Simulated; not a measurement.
## Sensitivity of the G0W0 gap of ZrSe2 (2H monolayer)

Aim: change settings of a G0W0 run on ZrSe2 (2H monolayer) and see what moves.

Program: an electronic-structure code. Level of theory: G0W0 on PBE, plane waves, PAW; PAW set soft_1. Results are calculated unless marked as measured.

## Step 1: The structure

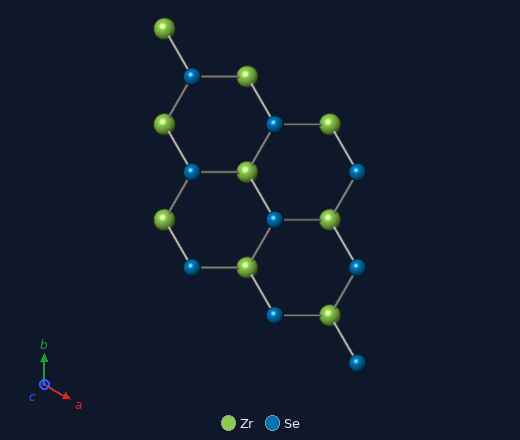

The cell as given, from above (zirconium green, selenium blue). 3×3×1 cells are drawn.

The cell holds 3 atoms: 1 Zr and 2 Se. Its edges and angles: a = 3.706 Å, b = 3.706 Å, c = 29.900 Å, α = 90.0°, β = 90.0°, γ = 120.0°. Vacuum lies along c.

The structure was relaxed with PBE. The runs that relaxed it are not among those shown. The Coulomb interaction is cut off across the vacuum.

## Step 2: The base run: 6×6×1 mesh, 320 empty bands, screening to 54 eV, PAW set soft_1 files

G0W0 replaces the xc potential by the self-energy, built once from these orbitals. Only a window of levels is corrected, while the sums run over the empty bands that the input names. This step takes PAW set soft_1 files.

Contents of input.yaml:

```yaml
crystal:
  lattice:
    - [3.706453634, 0.0, 0.0]
    - [-1.853226817, 3.209883005, 0.0]
    - [0.0, 0.0, 29.9]
  atoms:
    - { symbol: Zr, position: [0.3333333333, 0.6666666667, 0.5] }
    - { symbol: Se, position: [0.6666666667, 0.3333333333, 0.5564375631] }
    - { symbol: Se, position: [0.6666666667, 0.3333333333, 0.4435624369] }
  periodic: [true, true, false]
kpoints:
  mp_grid: { grid: [6, 6, 1] }
hamiltonian:
  xc: pbe
  pseudopotentials: { kind: paw, paw: { folder: soft_1 } }
scf:
  occupations: { method: fixed }
gw:
  n_empty_bands: 320
  ecut_chi: 54.0
  qp_bands: [v2, c2]
  qp_kpoints: band_edges
  screening: { model: contour_deformation }
```

Run with:

```bash
> dft run input.yaml --threads 4 --pin off --max-ram 17510MiB --backend cpu --events-out ev --progress --plain --runs-dir out
```

Numbers of over 12 decimals in the logs are rounded to 6 here.

Log:

```text
Engine: dft, aarch64-unknown-linux-gnu
Pseudopotentials: kind: paw
Pseudopotential: Zr, paw, valence charge 12, recommended cutoff 420 eV (normal), soft_1/Zr.paw
Pseudopotential: Se, paw, valence charge 16, recommended cutoff 420 eV (normal), soft_1/Se.paw
Functional definition: PBE
  parameter kappa = 0.804
  parameter beta = 0.066725
  exchange = pbe_x(kappa = kappa, mu = beta*pi^2/3)
  correlation = pbe_c(beta = beta)
Crystal: 3 atoms, lattice volume = 355.729 Å³
Basis set: ecut = 420 eV, 6999 PW (Γ)
Bands: 27, of which v1, the nominal top of the filled ones, is band 22 counted from 1 (21 counted from 0)
Symmetry: 12 space group operations
Space group: P-6m2 (ITA 187), of the structure as read, at distance tolerance 7.1e-5 Å
k-points: 7 of 36 (time reversal used)
Non-local potential: Zr, projectors of the file, l = 0: 3, l = 1: 2, l = 2: 2, l = 3: 1
Non-local potential: Se, projectors of the file, l = 0: 2, l = 1: 2, l = 2: 3, l = 3: 1
PAW form: soft (Blöchl's): semilocal exchange-correlation on the pseudo side does not see the compensation charge
PAW one-centre angular grid: Zr, 590 points (default); XC on 64 Gauss nodes
PAW one-centre angular grid: Se, 590 points (default); XC on 64 Gauss nodes
Initial density: superposition of atomic densities (neutral atoms: chi_scale 0, normalization atom)
Initial wavefunctions: pseudopotential atomic-orbital guess
Functional: x = pbe(κ = 0.804, μ = 0.219515), c = pbe(β = 0.066725)
SCF iter   1: F=—  HF=-15126.157379 eV  |F-HF|=—  |Δ(HF+E_count)|=         —  Δρ=1.79e-2  dr2=1.84e0  ethr=3.10e-3  ⟨swp⟩=6.7  Hψ=811  notcnv=0  defer=17
preconditioner: auto → Resta (q_TF=auto, 1.926 Å⁻¹)  ε∞=1.9  [insulator: Δε(μ)=1.318 eV  Ē_g=8.161 eV  n_scr=18 (ndim 8)  ℏωp=7.9 eV  f_vac=0.757  ε∞_Penn≈1.9  vacuum switching on, ρ_ref=4.8e-3 e/Å³]
SCF iter   2: F=—  HF=-15125.765986 eV  |F-HF|=—  |Δ(HF+E_count)|=   3.91e-1  Δρ=9.06e-3  dr2=6.24e-1  ethr=3.10e-3  ⟨swp⟩=3.9  Hψ=416  notcnv=0  defer=18
SCF iter   3: F=—  HF=-15125.706965 eV  |F-HF|=—  |Δ(HF+E_count)|=   5.90e-2  Δρ=5.69e-3  dr2=2.35e-1  ethr=1.42e-3  ⟨swp⟩=3.6  Hψ=329  notcnv=0  defer=17
SCF iter   4: F=—  HF=-15125.673783 eV  |F-HF|=—  |Δ(HF+E_count)|=   3.32e-2  Δρ=1.93e-3  dr2=1.05e-2  ethr=5.35e-4  ⟨swp⟩=3.0  Hψ=322  notcnv=0  defer=18
SCF iter   5: F=—  HF=-15125.674987 eV  |F-HF|=—  |Δ(HF+E_count)|=   1.20e-3  Δρ=3.65e-4  dr2=3.38e-4  ethr=2.38e-5  ⟨swp⟩=3.3  Hψ=361  notcnv=0  defer=20
SCF iter   6: F=—  HF=-15125.675129 eV  |F-HF|=—  |Δ(HF+E_count)|=   1.42e-4  Δρ=1.12e-4  dr2=3.18e-5  ethr=7.69e-7  ⟨swp⟩=3.1  Hψ=400  notcnv=0  defer=20
SCF iter   7: F=—  HF=-15125.675146 eV  |F-HF|=—  |Δ(HF+E_count)|=   1.73e-5  Δρ=1.74e-5  dr2=1.43e-6  ethr=7.22e-8  ⟨swp⟩=3.3  Hψ=323  notcnv=0  defer=20
[...]
Harris-Foulkes:  -15125.675146 eV  (|F-HF|=9.81e-9)
Internal energy: -15125.675146 eV  (E = F + TS)
E sigma→0 (E₀):  -15125.675146 eV
Fermi energy:    -6.379418 eV
--- Per-component energies (eV) ---
  E_band       = -1527.631000
  E_kinetic    = 536.747449
  E_local      = -90393.303724  (includes V_loc(G=0)·N_el)
  E_nonlocal   = -635.446836
  E_hartree    = 44899.281527
  E_xc         = -325.373043
  E_vxc        = -364.041815  (∫ρ·V_xc dr)
  E_paw        = -7223.626994  (= ΣΔE_a)
  E_vpaw       = -470.174104  (= ΣTr[D̂ρ^β])
  E_aug_tail   = -0.000765  (compensation charges beyond the density's cutoff)
  E_ewald      = 38016.047242
  E_smearing   = -0.000000  (= −TS)
  E_closure    = -0.000000  (closes the sum)
  Σ components = -15125.675146   (vs F -15125.675146, Δ=0.00e0)
--- Band table (eV; the first three rows and the last of 7) ---
  k-point 0: bands = [... 18 lower, -7.4938, -6.6790, -6.6003, -6.6003, -4.2903, -2.7575, -2.7575, -2.6267, ... 1 higher]
  k-point 1: bands = [... 18 lower, -7.5617, -7.2823, -7.0136, -6.3892, -4.7492, -2.8733, -2.8367, -2.8148, ... 1 higher]
  k-point 2: bands = [... 18 lower, -8.6397, -7.6268, -6.8843, -6.6372, -5.4702, -2.9096, -2.6155, -2.2528, ... 1 higher]
  k-point 6: bands = [... 18 lower, -8.7587, -8.5635, -7.7989, -6.9168, -4.8085, -3.5147, -1.8066, -1.7622, ... 1 higher]
--- G₀W₀: contour deformation, 7 samples at zero and on the imaginary axis and 2 off it, 36 q-points, 320 empty bands' worth ---
  eigenvalues of the whole cell's RPA ε∞ on this k-mesh (on a slab, of 1 + 4πα/V) = 1.1785, 3.3154, 3.3154; static W/v taken at q = 0 is 0.504755
  bands read: the sum over 342 bands ends inside a degenerate multiplet in 1 slot, whose members it reads at an even weight; the widest, k=0: bands 342 to 343 (counted from 1) at 1/2 each
  gw.qp_kpoints: band_edges: 7 of 7 stored k-points solved, in 1 pass; an edge of the gap read off the rows below is read off those points alone
  `?` marks the rows in doubt; gw_qp.tsv's column doubts and the gw_qp event give each row's grounds
    ik  band        ε_KS         Σx   Σc(E_QP)       V_xc       Z   E_QP_lin       E_QP  E_QP is
     0    21     -6.6003   -17.6389     1.5334   -15.8839  0.6985    -6.8248    -6.8218  root
     0    22     -6.6003   -17.6389     1.5334   -15.8839  0.6985    -6.8248    -6.8218  root
     0    23     -4.2903    -9.5378    -4.7776   -14.9805  0.6749    -3.5726    -3.6251  root
     0    24     -2.7575   -11.7728    -3.9507   -16.5323  0.7043    -1.8790    -1.9487  root
     1    21     -7.0136   -17.5632     1.7437   -15.5674  0.6873    -7.2704    -7.2657  root
     1    22     -6.3892   -16.7815     1.9790   -14.3669  0.6999    -6.8385    -6.8248  root
     1    23     -4.7492    -9.8217    -4.5448   -15.0466  0.6858    -4.0203    -4.0690  root
     1    24     -2.8733   -11.0481    -4.0480   -15.9108  0.7136    -1.9908    -2.0586  root
[...]
3    24     -2.7818   -11.2413    -5.6823   -17.8060  0.6917    -1.7750    -1.8993  root ?
[...]
6    21     -7.7989   -16.9329     2.5897   -13.8987  0.6473    -8.2513    -8.2434  root
     6    22     -6.9168   -17.6493     2.1548   -15.1524  0.6778    -7.2683    -7.2590  root
     6    23     -4.8085    -9.9179    -4.5541   -15.1664  0.6875    -4.0628    -4.1141  root
     6    24     -3.5147    -9.7618    -5.5865   -16.1621  0.7532    -2.6404    -2.7009  root
[key lines of the parts left out:]
SCF converged after 8 iterations
Free energy (F): -15125.675146 eV
```

Run time: 2 min. Hardware: 4 threads of Arm Neoverse V2, shared host; peak memory 3.1 GiB; 7.6 min of CPU time.

The column dr2 measures how far the density is from self-consistency, as an energy; F and HF (Harris–Foulkes) agree once it is small.

This step gave:

| Item | Value |
| --- | --- |
| bands summed | 342 |
| plane waves in the screening matrix | 311 |
| q-points in the mesh | 36 |
| G0W0 gap on the mesh | 1.854 eV |
| k of the valence top | 0.1667, 0.1667, 0 |
| k of the conduction bottom | 0, -0.5, 0 |
| starting gap on the mesh | 0.9092 eV |
| Z at the valence top | 0.6979 |
| Z at the conduction bottom | 0.7079 |
| least direct G0W0 gap on the computed points | 2.146 eV |

The gap on the mesh goes from 0.91 eV to 1.85 eV, a correction of +0.94 eV. Between the two edge states, bare exchange in place of the xc potential would open the gap by 6.68 eV, and correlation takes back 5.75 eV.

## Step 3: Variant: frequency model

Edit input.yaml of step 2 so:

```diff
@@ -22,2 +22,2 @@
   qp_kpoints: band_edges
-  screening: { model: contour_deformation }
+  screening: { model: godby_needs }
```

Log:

```text
[...]
Crystal: 3 atoms, lattice volume = 355.729 Å³
Basis set: ecut = 420 eV, 6999 PW (Γ)
Bands: 27, of which v1, the nominal top of the filled ones, is band 22 counted from 1 (21 counted from 0)
[... 1 set-up line as in the run before ...]
[...]
k-points: 7 of 36 (time reversal used)
[...]
SCF iter   1: F=—  HF=-15126.157379 eV  |F-HF|=—  |Δ(HF+E_count)|=         —  Δρ=1.79e-2  dr2=1.84e0  ethr=3.10e-3  ⟨swp⟩=6.7  Hψ=811  notcnv=0  defer=17
[...]
SCF iter   8: F=-15125.675146 eV  HF=-15125.675146 eV  |F-HF|=9.81e-9  |Δ(HF+E_count)|=   9.54e-8  Δρ=4.80e-6  dr2=7.70e-8  ethr=2.27e-10  ⟨swp⟩=13.6  Hψ=1218  notcnv=0
SCF 1 converged in 8 iterations: F = -15125.675146 eV  dr2 = 7.70e-8
[...]
NSCF: frozen V_eff on 7 k-points
G₀W₀ screening: q 1/7
[... further progress lines ...]
SCF converged after 8 iterations
Free energy (F): -15125.675146 eV
[...]
Internal energy: -15125.675146 eV  (E = F + TS)
E sigma→0 (E₀):  -15125.675146 eV
Fermi energy:    -6.379418 eV
[...]
--- Band table (eV; the first three rows and the last of 7) ---
  k-point 0: bands = [... 18 lower, -7.4938, -6.6790, -6.6003, -6.6003, -4.2903, -2.7575, -2.7575, -2.6267, ... 1 higher]
  k-point 1: bands = [... 18 lower, -7.5617, -7.2823, -7.0136, -6.3892, -4.7492, -2.8733, -2.8367, -2.8148, ... 1 higher]
  k-point 2: bands = [... 18 lower, -8.6397, -7.6268, -6.8843, -6.6372, -5.4702, -2.9096, -2.6155, -2.2528, ... 1 higher]
  k-point 6: bands = [... 18 lower, -8.7587, -8.5635, -7.7989, -6.9168, -4.8085, -3.5147, -1.8066, -1.7622, ... 1 higher]
--- G₀W₀: ω_p = 31.1524 eV, 36 q-points, 320 empty bands' worth ---
[...]
GN-PPA: 1392752/3713833 pairs with Re ω̃² < 0 across q-mesh
[...]
0    21     -6.6003   -17.6389     1.4833   -15.8839  0.7750    -6.8726    -6.8720  root
     0    22     -6.6003   -17.6389     1.4833   -15.8839  0.7750    -6.8726    -6.8720  root
     0    23     -4.2903    -9.5378    -4.6482   -14.9805  0.7775    -3.4904    -3.4957  root
     0    24     -2.7575   -11.7728    -3.8236   -16.5323  0.7820    -1.8136    -1.8216  root
     1    21     -7.0136   -17.5632     1.6673   -15.5674  0.7724    -7.3432    -7.3422  root
     1    22     -6.3892   -16.7815     1.9112   -14.3669  0.7771    -6.8949    -6.8926  root
     1    23     -4.7492    -9.8217    -4.4525   -15.0466  0.7770    -3.9713    -3.9768  root
     1    24     -2.8733   -11.0481    -3.9464   -15.9108  0.7871    -1.9491    -1.9570  root
[...]
6    21     -7.7989   -16.9329     2.4256   -13.8987  0.7676    -8.4117    -8.4075  root
     6    22     -6.9168   -17.6493     2.0634   -15.1524  0.7681    -7.3523    -7.3503  root
     6    23     -4.8085    -9.9179    -4.4604   -15.1664  0.7781    -4.0148    -4.0204  root
     6    24     -3.5147    -9.7618    -5.4847   -16.1621  0.7769    -2.5842    -2.5991  root
```

Run time: 2 min. Hardware: 4 threads; peak memory 3.2 GiB.

The G0W0 gap on the mesh is 1.910 eV.

Against the base:

```tsv
setting	base	variant
frequency model	contour deformation	plasmon pole
```

```tsv
quantity	variant	base
starting gap on the mesh	0.909	0.909
G0W0 gap on the mesh	1.910	1.854
least direct G0W0 gap on the computed points	2.201	2.146
Z at the valence top	0.775	0.698
Z at the conduction bottom	0.784	0.708
```

## Step 4: Summary of results

```yaml
base: 1.85 eV, 2 min
frequency_model: 1.91 eV, 2 min
```

Frequency model: the gap moves by +0.06 eV. All runs here use a coarse mesh and modest cutoffs; they test settings and are not final values. The mesh in the plane is coarse for a sheet; gap and any exciton binding can still move on denser ones. The many-body steps are scalar-relativistic: spin-orbit coupling is not in them.

[Paths, hosts, dates, memory and timing lines, banners, echoed tables and standing remarks are left out of the program output.]

[Logs are printed without paths, hosts, clocks, repeated set-up lines and the standing remarks that a program may print on its own settings, such as how far it seeks lower states.]

[Runs of the session that timed out or met a known fault of the program may be left out.]

[Cells called generated may have been cut or substituted from an entry of the Crystallography Open Database or the Materials Project.]

[Hosts, paths, dates, database ids (printed as entryN), source tags and the programs' standing remarks are cut or masked in the printed files.]
